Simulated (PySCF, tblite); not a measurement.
**C4H7NSeSi: geometry, infrared bands and NMR shifts**

Aim: predict the infrared bands and NMR shifts of C4H7NSeSi (`N#C[C@@H]1C[Se][C@@H]1[SiH3]`).

Programs: tblite 0.8.0 and PySCF 2.14.0, with density-fitted response routines of our own. Each step states its level of theory. These are calculated values for one molecule in the gas phase, unless marked as measured. Atoms count from 0, in the outputs and in this text.

## (1) Starting geometry

14 atoms, charge 0, multiplicity 1; geometry from: force field or distance geometry start.

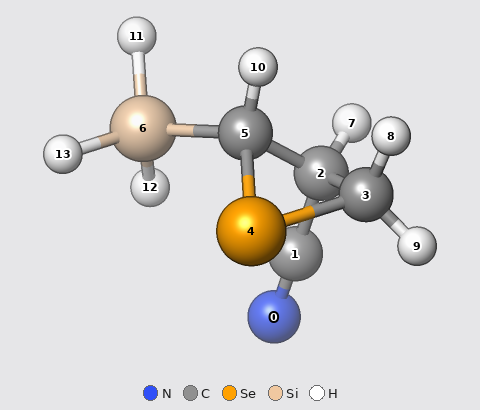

As it starts; nitrogen blue, carbon grey, selenium orange, silicon light orange, hydrogen white, atoms numbered; sticks join atoms by distance.

## (2) Geometry optimisation with GFN2-xTB

The job: settings as JSON, then the geometry in Å.

```
{"job": {"kind": "relax", "xc": "GFN2-xTB", "basis": "xTB"}, "charge": 0, "multiplicity": 1}
N     -0.169800     1.845600    -1.984000
C     -0.402000     0.896800    -1.361300
C     -0.677900    -0.308700    -0.562300
C     -1.901200    -0.146500     0.290600
Se    -0.871200     1.060100     1.404500
C      0.168700    -0.383400     0.668800
Si     1.958100     0.029800     0.284100
H     -0.578300    -1.233900    -1.127700
H     -2.198900    -1.053500     0.868300
H     -2.784100     0.287200    -0.190400
H      0.130200    -1.339400     1.203100
H      2.666700    -1.265200     0.192900
H      2.090100     0.712600    -1.006000
H      2.569000     0.898200     1.297200
```

On the command line:

```bash
$ OMP_NUM_THREADS=1 python probes_run.py task.json out
```

This one command runs all jobs of the session in turn.

What it wrote:

```text
step      E/eV     max force
  0    -540.38768    2.688
  1    -540.57042    4.766
  2    -540.67509    3.473
  3    -540.84120    1.075
  4    -540.90260    0.852
  5    -540.94741    0.764
  6    -540.97255    0.405
  7    -540.98835    0.258
  8    -541.00278    0.424
  9    -541.02080    0.477
 10    -541.04479    0.419
 11    -541.06330    0.301
 12    -541.07210    0.270
 13    -541.07914    0.245
 14    -541.08766    0.228
 15    -541.09671    0.241
 16    -541.10317    0.213
 17    -541.10661    0.162
 18    -541.10910    0.134
 19    -541.11260    0.154
 20    -541.11779    0.195
 21    -541.12327    0.162
 22    -541.12723    0.141
 23    -541.13017    0.151
 24    -541.13304    0.167
 25    -541.13622    0.138
 26    -541.13959    0.149
 27    -541.14261    0.141
 28    -541.14513    0.140
 29    -541.14727    0.119
 30    -541.14925    0.114
 31    -541.15116    0.093
 32    -541.15300    0.132
 33    -541.15483    0.146
 34    -541.15670    0.106
 35    -541.15852    0.095
 36    -541.16017    0.127
 37    -541.16170    0.160
 38    -541.16332    0.137
 39    -541.16509    0.106
 40    -541.16661    0.084
 41    -541.16754    0.069
 42    -541.16841    0.082
 43    -541.16925    0.067
 44    -541.16993    0.051
 45    -541.17035    0.052
 46    -541.17066    0.051
 47    -541.17104    0.055
 48    -541.17159    0.078
 49    -541.17225    0.100
 50    -541.17290    0.087
 51    -541.17341    0.062
 52    -541.17380    0.053
 53    -541.17414    0.052
 54    -541.17442    0.058
 55    -541.17466    0.049
 56    -541.17483    0.037
 57    -541.17497    0.029
 58    -541.17512    0.044
 59    -541.17536    0.061
 60    -541.17577    0.080
 61    -541.17637    0.086
 62    -541.17708    0.088
 63    -541.17775    0.061
 64    -541.17833    0.067
 65    -541.17895    0.100
 66    -541.17953    0.101
 67    -541.18042    0.074
 68    -541.18164    0.096
 69    -541.18265    0.127
 70    -541.18405    0.152
 71    -541.18591    0.186
 72    -541.18831    0.163
 73    -541.19280    0.145
 74    -541.19583    0.181
 75    -541.19946    0.185
 76    -541.20300    0.295
 77    -541.20810    0.333
 78    -541.21299    0.256
 79    -541.21818    0.327
 80    -541.22126    0.266
 81    -541.22469    0.142
 82    -541.22639    0.155
 83    -541.22752    0.080
 84    -541.22852    0.081
 85    -541.22939    0.063
 86    -541.22992    0.080
 87    -541.23045    0.068
 88    -541.23114    0.095
 89    -541.23189    0.118
 90    -541.23243    0.103
 91    -541.23289    0.050
 92    -541.23310    0.038
 93    -541.23319    0.043
 94    -541.23332    0.029
 95    -541.23349    0.027
 96    -541.23374    0.040
 97    -541.23405    0.050
 98    -541.23432    0.039
 99    -541.23450    0.042
100    -541.23463    0.043
101    -541.23486    0.046
102    -541.23552    0.082
103    -541.23670    0.181
104    -541.23959    0.206
105    -541.23909    0.469
106    -541.24750    0.158
107    -541.25169    0.115
108    -541.24097    0.901
109    -541.25514    0.084
110    -541.25672    0.109
111    -541.25743    0.506
112    -541.26137    0.099
113    -541.26282    0.088
114    -541.26667    0.105
115    -541.26760    0.135
116    -541.26832    0.121
117    -541.26905    0.126
118    -541.27008    0.070
119    -541.27112    0.072
120    -541.27218    0.070
121    -541.27284    0.067
122    -541.27340    0.077
123    -541.27375    0.068
124    -541.27428    0.038
125    -541.27458    0.036
126    -541.27477    0.040
127    -541.27489    0.028
128    -541.27500    0.026
129    -541.27513    0.024
130    -541.27522    0.022
131    -541.27529    0.018
132    -541.27534    0.015
133    -541.27537    0.018
134    -541.27541    0.019
135    -541.27544    0.017
136    -541.27545    0.009
```

Relaxation path: (not every step is listed)

```csv
step,energy from step 0 (eV),largest force (eV/Å)
0,0.0000,2.6876
1,-0.1827,4.7656
2,-0.2874,3.4729
3,-0.4535,1.0754
4,-0.5149,0.8519
5,-0.5597,0.7643
6,-0.5849,0.4047
7,-0.6007,0.2584
8,-0.6151,0.4243
20,-0.7301,0.1953
32,-0.7653,0.1325
44,-0.7822,0.0508
56,-0.7871,0.0370
68,-0.7940,0.0960
80,-0.8336,0.2664
92,-0.8454,0.0383
104,-0.8519,0.2059
116,-0.8806,0.1212
128,-0.8873,0.0258
131,-0.8876,0.0180
132,-0.8877,0.0149
133,-0.8877,0.0182
134,-0.8877,0.0193
135,-0.8878,0.0167
136,-0.8878,0.0091
```

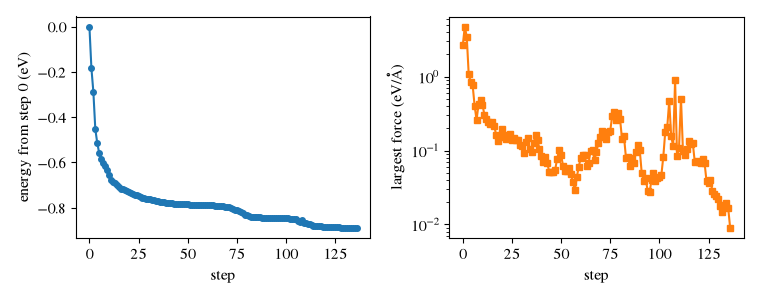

Energy and largest force along the relaxation.

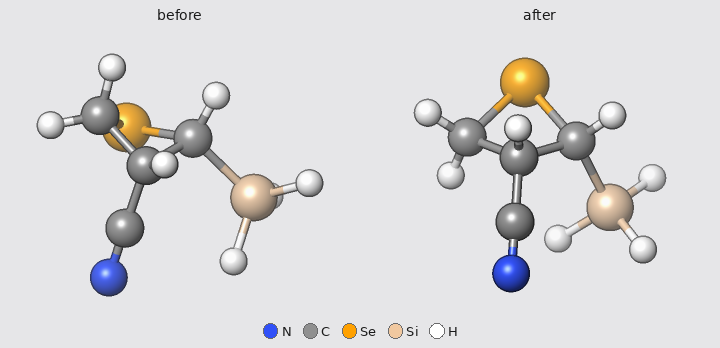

The geometry before (left) and after (right).

Close pairs (by a distance rule), those that changed most:

```csv
bond,before (Å),after (Å),change (Å)
Se4–C5,1.925,2.006,+0.081
C2–C5,1.496,1.540,+0.044
C3–Se4,1.938,1.982,+0.044
C5–Si6,1.876,1.913,+0.037
C1–C2,1.472,1.438,-0.034
C2–C3,1.500,1.533,+0.033
C3–H8,1.116,1.089,-0.027
Si6–H11,1.479,1.461,-0.018
```

The next job starts from the end point, and lists it.

## (3) Vibrational analysis with GFN2-xTB

The job: settings as JSON, then the geometry in Å.

```
{"job": {"kind": "ir", "xc": "GFN2-xTB", "basis": "xTB"}, "charge": 0, "multiplicity": 1}
N     -0.025980     0.260024    -2.751585
C     -0.356933    -0.139975    -1.732101
C     -0.778530    -0.611483    -0.440383
C     -1.703132     0.363180     0.298707
Se    -0.890350    -0.060566     2.056258
C      0.340721    -0.713056     0.613182
Si     1.827649     0.469345     0.388748
H     -1.274334    -1.580362    -0.572602
H     -2.767548     0.144636     0.233317
H     -1.513172     1.405314     0.040397
H      0.654230    -1.740351     0.804652
H      2.614944    -0.035917    -0.733559
H      1.302431     1.806515     0.126180
H      2.569325     0.432223     1.646624
```

What it wrote:

```text
mode    cm-1     km/mol
  1      69.0      6.97
  2     109.9      6.89
  3     136.2      3.19
  4     137.6      0.33
  5     183.9      3.28
  6     258.7      1.35
  7     357.9      0.99
  8     472.8      4.68
  9     509.7     14.73
 10     530.4     26.52
 11     587.4     46.78
 12     604.7     31.42
 13     661.8     33.33
 14     706.1     28.57
 15     755.1    141.95
 16     767.9    155.16
 17     781.1    395.03
 18     825.2      5.75
 19     895.4      2.72
 20    1029.3      1.20
 21    1038.0      3.53
 22    1081.8      1.03
 23    1086.0      7.09
 24    1136.3     23.47
 25    1178.3      7.20
 26    1231.6      4.90
 27    1271.8      7.93
 28    1427.7      2.55
 29    2292.6    100.76
 30    2299.6    309.38
 31    2300.3    311.66
 32    2397.9    179.15
 33    2917.7      8.67
 34    2950.0     29.59
 35    2974.7     17.81
 36    2993.0     19.19
```

The strongest bands and the atoms that carry them (share of the mass-weighted mode):

```csv
cm⁻¹,km/mol,atoms
587,46.8,"C3 24 %, C1 15 %, H13 14 %, C2 13 %"
755,141.9,"H11 58 %, H13 20 %, H12 19 %"
768,155.2,"H12 44 %, H13 42 %"
781,395.0,"H12 33 %, H13 30 %, H11 26 %, Si6 10 %"
2293,100.8,"H11 62 %, H13 21 %, H12 15 %"
2300,309.4,"H13 72 %, H12 14 %"
2300,311.7,"H12 68 %, H11 25 %"
2398,179.2,"C1 60 %, N0 39 %"
```

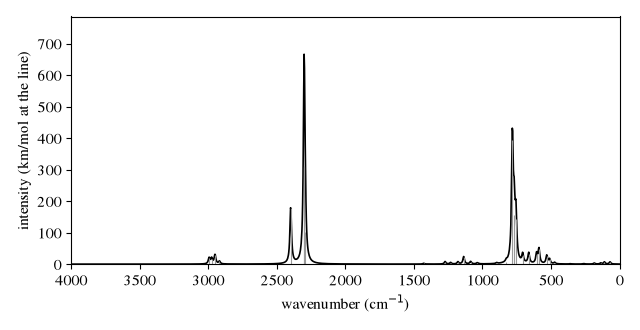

The infrared spectrum from these modes, unscaled. Lines are broadened to a width of 14 cm⁻¹ (Lorentzian).

## (4) NMR shieldings: PBE0/pcSseg-1

Same as in step 3 but for these lines:

```diff
@@ -1,2 +1,2 @@
-{"job": {"kind": "ir", "xc": "GFN2-xTB", "basis": "xTB"}, "charge": 0, "multiplicity": 1}
+{"job": {"kind": "nmr", "xc": "PBE0", "basis": "pcSseg-1"}, "charge": 0, "multiplicity": 1}
 N     -0.025980     0.260024    -2.751585
```

With the program's defaults for keys left out, this is: GIAO PBE0/pcSseg-1 NMR shielding, non-relativistic, gas phase.

What it wrote:

```text
coarse grid: 56888 points
cycle   1  E = -2901.3844320309  dE = -2.082e-01  |g| = 7.611e-01  |ddm| = 3.719e+00
cycle   2  E = -2901.2635053885  dE =  1.209e-01  |g| = 9.346e-01  |ddm| = 1.122e+00
cycle   3  E = -2901.3959051123  dE = -1.324e-01  |g| = 4.290e-01  |ddm| = 9.787e-01
cycle   4  E = -2901.4335176287  dE = -3.761e-02  |g| = 6.878e-02  |ddm| = 2.960e-01
cycle   5  E = -2901.4340394154  dE = -5.218e-04  |g| = 2.829e-02  |ddm| = 8.821e-02
cycle   6  E = -2901.4342638448  dE = -2.244e-04  |g| = 4.724e-03  |ddm| = 3.473e-02
cycle   7  E = -2901.4342682997  dE = -4.455e-06  |g| = 1.367e-03  |ddm| = 5.217e-03
final grid: 118432 points
cycle   8  E = -2901.4343219894  dE =  2.214e-07  |g| = 1.900e-03  |ddm| = 4.756e-03
cycle   9  E = -2901.4343209133  dE =  1.076e-06  |g| = 3.014e-03  |ddm| = 5.006e-03
cycle  10  E = -2901.4343226674  dE = -1.754e-06  |g| = 6.745e-04  |ddm| = 2.813e-03
cycle  11  E = -2901.4343227666  dE = -9.929e-08  |g| = 6.798e-05  |ddm| = 5.563e-04
cycle  12  E = -2901.4343227677  dE = -1.088e-09  |g| = 1.925e-05  |ddm| = 8.807e-05
cycle  13  E = -2901.4343227678  dE = -8.868e-11  |g| = 1.641e-06  |ddm| = 1.883e-05
converged SCF energy = -2901.4343227678

GIAO shielding tensors (ppm)
atom      isotropic    diamagn.    paramagn.     s11        s22        s33       span
  0 N      -38.616     339.776    -378.392   -198.684   -188.303    271.140    469.825
  1 C       62.926     260.551    -197.625    -54.433    -52.407    295.618    350.051
  2 C      158.302     248.577     -90.275    134.077    166.060    174.769     40.691
  3 C      157.168     246.669     -89.501    137.807    146.992    186.705     48.898
  4 Se    1466.402    2999.046   -1532.644    604.696   1461.023   2333.486   1728.790
  5 C      162.280     249.891     -87.611    141.130    150.454    195.256     54.126
  6 Si     415.805     879.015    -463.210    393.975    400.293    453.147     59.172
  7 H       27.438      28.905      -1.467     23.607     26.700     32.008      8.402
  8 H       28.603      28.751      -0.149     24.091     25.715     36.002     11.912
  9 H       27.824      29.031      -1.208     24.739     25.898     32.834      8.094
 10 H       28.720      30.719      -1.999     24.120     26.980     35.061     10.941
 11 H       27.141      29.049      -1.908     23.225     25.030     33.168      9.943
 12 H       27.203      28.985      -1.782     24.122     26.468     31.019      6.897
 13 H       27.880      28.644      -0.764     24.232     25.948     33.461      9.230
```

Wall time 59 s (1 thread of Arm Neoverse N1, shared host); peak memory 0.99 GiB.

The references, computed at this level on geometries of the same kind, shield at (ppm): 1H TMS 31.72, 13C TMS 186.9, 29Si TMS 349.2, 15N NH3 267.7, 77Se Me2Se 1758. Their shielding less the atom's gives the shift. The references are single molecules in the gas phase, so shifts against H2O, NH3, PH3, H3PO4 or CFCl3 are not on the usual liquid scales and can be off by tens of ppm. Atoms listed in one row are averaged.

```csv
atoms,environment,σ (ppm),δ (ppm)
C1,nitrile carbon,62.9,124.0
C3,sp3 CH2 bonded to Se,157.2,29.8
C2,sp3 CH α to a nitrile,158.3,28.6
C5,sp3 CH bonded to Se and Si,162.3,24.6
"H11, H12, H13",hydrogen on a silicon bonded to C,27.41,4.31
H7,hydrogen on an sp3 CH α to a nitrile,27.44,4.28
H9,hydrogen on an sp3 CH2 bonded to Se,27.82,3.89
H8,hydrogen on an sp3 CH2 bonded to Se,28.60,3.11
H10,hydrogen on an sp3 CH bonded to Se and Si,28.72,3.00
N0,nitrile nitrogen,-38.6,306.3
Se4,"selenium bonded to 2 C, in a 4-membered ring",1466,292
Si6,"silicon bonded to C, 3 H",415.8,-66.6
```

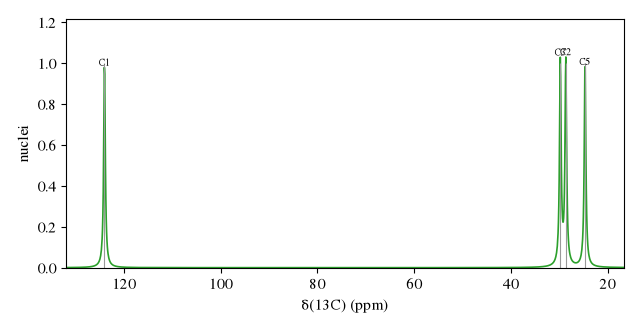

13C lines at the computed shifts, without couplings. Lines are broadened to a width of 0.40 ppm (Lorentzian).

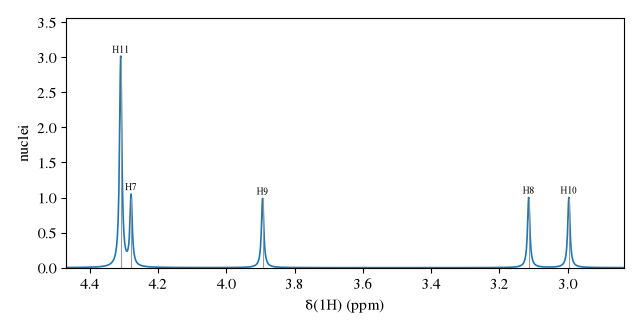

1H lines at the computed shifts, without couplings. Lines are broadened to a width of 0.01 ppm (Lorentzian).

The run also stored atomic charges by several schemes (e):

```csv
atoms,Mulliken,IAO,Hirshfeld,ESP fit
N0,-0.23,-0.24,-0.21,-0.52
C1,0.13,0.13,0.09,0.66
C2,-0.24,-0.14,-0.01,-0.75
C3,-0.15,-0.34,-0.07,-0.11
Se4,-0.09,0.10,0.05,-0.10
C5,-0.48,-0.46,-0.12,-0.05
Si6,0.56,0.60,0.29,0.26
```

Hirshfeld charges:

N0 -0.21; C1 0.09; C2 -0.01; C3 -0.07; Se4 0.05; C5 -0.12; Si6 0.29; H7 0.07; H8 0.05; H9 0.05; H10 0.04; H11 -0.07; H12 -0.07; H13 -0.07

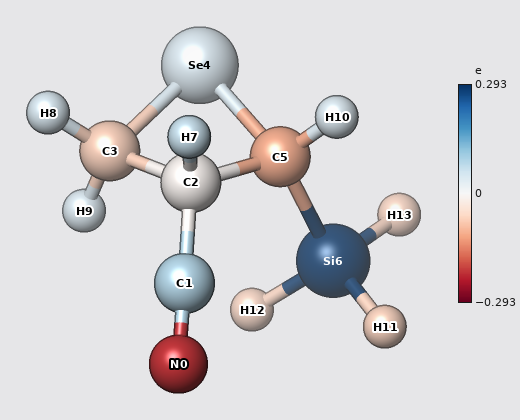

Hirshfeld charges, as colours on the atoms.

Mayer bond orders: N0–C1 3.03, C1–C2 0.96, C2–C3 0.96, C3–Se4 1.02, Se4–C5 1.01, C5–Si6 0.81, C5–C2 0.93.

Ring of atoms C2, C3, Se4, C5: NICS(0) -3.9, NICS(1) -0.3, NICS(1)zz 7.4 ppm (means of both faces).

## (5) What came out

```
                                                              quantity                             value
                             strongest single infrared mode (GFN2-xTB)              781 cm⁻¹, 395 km/mol
                                          zero-point energy (GFN2-xTB)                     58.6 kcal/mol
                                13C shifts against TMS (PBE0/pcSseg-1)       124.0, 29.8, 28.6, 24.6 ppm
1H shifts against TMS (PBE0/pcSseg-1, means over atoms taken as alike)  4.31, 4.28, 3.89, 3.11, 3.00 ppm
                                15N shifts against NH3 (PBE0/pcSseg-1)                         306.3 ppm
                             77Se shifts against Me2Se (PBE0/pcSseg-1)                           292 ppm
                               29Si shifts against TMS (PBE0/pcSseg-1)                         -66.6 ppm
```

In words: Relaxing lowered the energy by 0.888 eV in 136 steps; the close pair that moved most is Se4–C5, from 1.925 to 2.006 Å. All 36 modes are real, so the xTB geometry is a minimum. The strongest single mode, at 781 cm⁻¹, is spread over several atoms, H12, H13, H11, Si6 among them. Unscaled tight-binding wavenumbers are off by several per cent, some by more. Its intensities can rank the bands wrongly. C1 (nitrile carbon) lies farthest downfield among carbon, at 124.0 ppm; typical of a nitrile. At PBE0/pcSseg-1: The widest tensor belongs to Se4: span 1729 ppm, with a paramagnetic part of -1533 ppm. Spin-orbit coupling is left out, which matters for shieldings and couplings at and beside the heavy atoms.
